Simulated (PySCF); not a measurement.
Run report: C5H4ClNO, NMR shielding calculation

- system: C5H4ClNO (3-chloropyridine 1-oxide), SMILES [O-][n+]1cccc(Cl)c1
- method: GIAO LC-wPBE/pcSseg-1 NMR shielding, non-relativistic, gas phase (PySCF 2.14.0)

Some settings of this run were made unusual or wrong on purpose. The geometry comes from this level: GFN2-xTB.

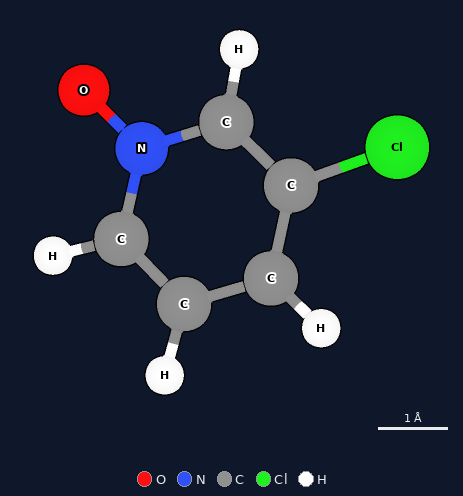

Figure 1. The structure as given in the input (ball-and-stick view, seen at a tilt). Bond lengths as drawn: C–C 1.37 to 1.39 Å, C–Cl 1.72 Å, C–H 1.08 Å, C–N 1.36 Å and N–O 1.25 Å.

## Input
```
{"job": {"kind": "nmr", "xc": "LC-wPBE", "basis": "pcSseg-1", "pop": false, "scf": {"conv": 0.001, "max_cycle": 53}}, "charge": 0, "multiplicity": 1}
O     -0.798551     2.507075    -0.026267
N     -0.442126     1.310469    -0.014127
C     -1.357817     0.310757     0.010881
C     -0.984129    -1.011065     0.023925
C      0.356264    -1.366421     0.011212
C      1.284983    -0.334272    -0.014014
Cl     2.972221    -0.678224    -0.031748
C      0.872726     0.981442    -0.025540
H     -2.386943     0.633847     0.019331
H     -1.748568    -1.770916     0.044100
H      0.671591    -2.395079     0.020434
H      1.561546     1.811701    -0.044214
```

The first line tells a small driver script what to run in PySCF; the rest is the geometry in Å.

Run on 1 CPU thread, shared host.

Launched with:
```bash
OMP_NUM_THREADS=1 python <driver script> task.json out
```

## Log
```
final grid: 111480 points
cycle   1  E = -782.4145406291  dE =  2.281e+00  |g| = 1.027e+00  |ddm| = 3.551e+00
cycle   2  E = -782.1418352219  dE =  2.727e-01  |g| = 1.633e+00  |ddm| = 2.656e+00
cycle   3  E = -782.6313262736  dE = -4.895e-01  |g| = 1.363e-01  |ddm| = 1.857e+00
cycle   4  E = -782.6343961501  dE = -3.070e-03  |g| = 8.456e-02  |ddm| = 1.954e-01
cycle   5  E = -782.6358671480  dE = -1.471e-03  |g| = 1.164e-02  |ddm| = 8.236e-02
cycle   6  E = -782.6359111003  dE = -4.395e-05  |g| = 6.676e-03  |ddm| = 2.489e-02
converged SCF energy = -782.6359111003

GIAO shielding tensors (ppm)
atom      isotropic    diamagn.    paramagn.     s11        s22        s33       span
  0 O     -110.620     398.106    -508.725   -366.487   -144.956    179.585    546.072
  1 N      -78.235     316.737    -394.971   -208.769   -169.705    143.770    352.538
  2 C       42.294     247.246    -204.953    -39.877     35.050    131.708    171.586
  3 C       53.052     256.927    -203.875    -64.096     45.003    178.250    242.346
  4 C       58.594     250.027    -191.433    -37.833     44.084    169.531    207.364
  5 C       40.845     257.575    -216.730    -68.680     53.843    137.371    206.051
  6 Cl     742.666    1145.396    -402.730    581.122    628.673   1018.204    437.081
  7 C       40.216     244.511    -204.296    -35.715     38.053    118.309    154.023
  8 H       23.435      29.324      -5.889     20.271     23.834     26.200      5.929
  9 H       24.325      29.891      -5.567     21.723     24.178     27.072      5.349
 10 H       24.625      30.582      -5.957     21.337     23.824     28.714      7.377
 11 H       23.266      29.242      -5.976     19.127     22.337     28.334      9.207
```

## What the run reported

```csv
quantity,value
outcome,converged
total energy,−782.635911 hartree
HOMO,−9.02 eV
LUMO,0.50 eV
dipole moment,3.61 D
"isotropic shielding, O",−110.6 ppm
"isotropic shielding, N",−78.2 ppm
"isotropic shielding, C",40.2 to 58.6 ppm
"isotropic shielding, Cl",742.7 ppm
"isotropic shielding, H",23.3 to 24.6 ppm
wall time,22 s
peak memory,0.79 GiB
```

Some settings of this run were drawn to be unusual or wrong. It converged; results that depend on the unusual settings are not reference values.

Hardware used: one thread of Arm Neoverse V2. The machine was shared with other jobs.
